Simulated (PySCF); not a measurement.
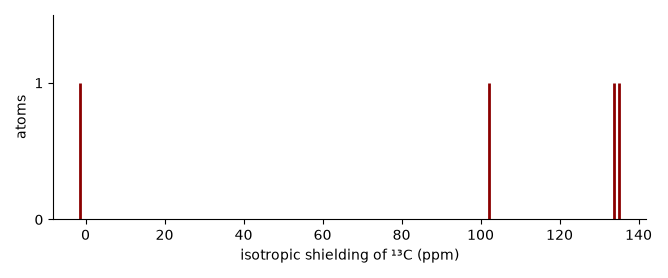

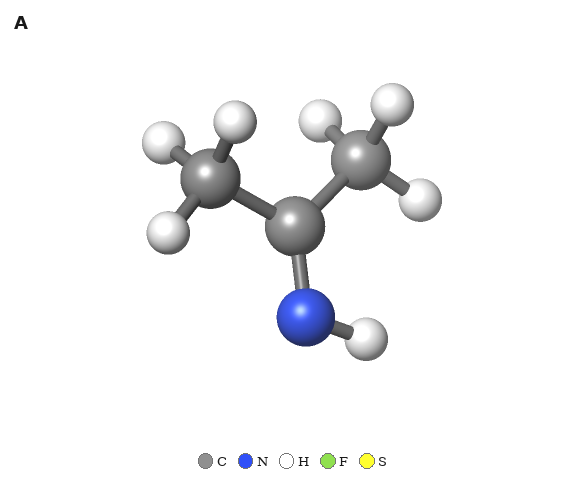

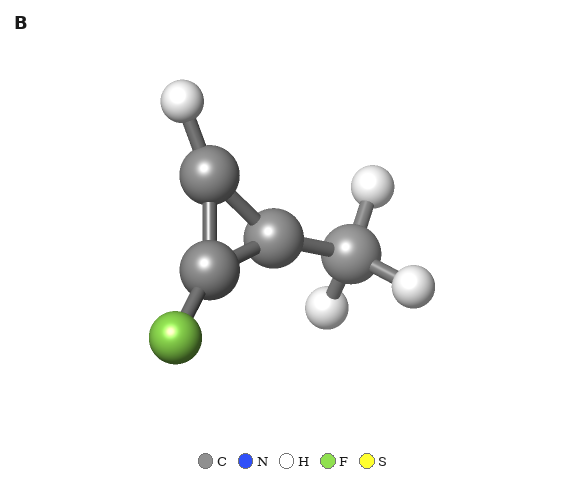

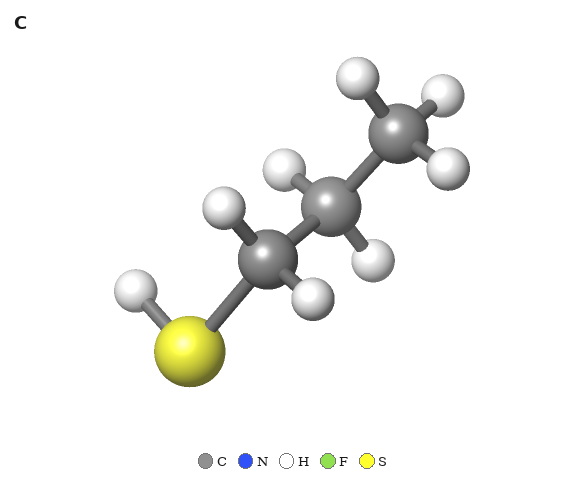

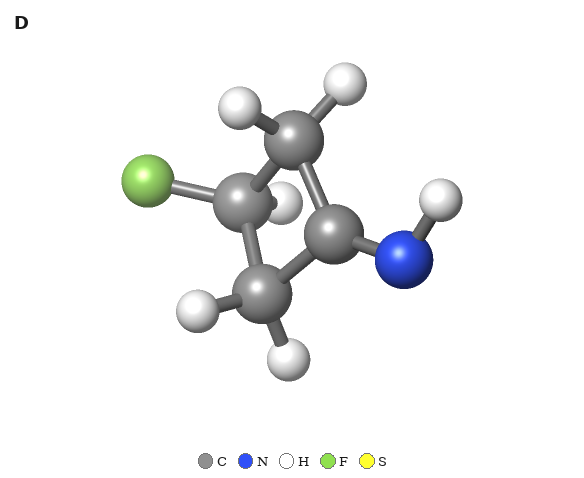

The sticks are computed shieldings of one of the molecules, for one fixed geometry (PBE0-D3(BJ)/def2-SVP) with near-equal lines merged to their mean. Low shielding means a high chemical shift. Method: GIAO ωB97X-D/pcSseg-2 NMR shielding, non-relativistic, gas phase (PySCF 2.14.0).

### Match the spectrum to a structure.

D, `N=C1CC(F)C1`. Its 4 C atoms give lines at −1.4, 102.2, 133.7, 135.1 ppm.

Cost: 4 timed runs behind this (wB97X-D/pcSseg-2 NMR shielding; inputs of 9 to 12 atoms) took 21 to 56 s of wall time each, on one thread (processor not recorded).
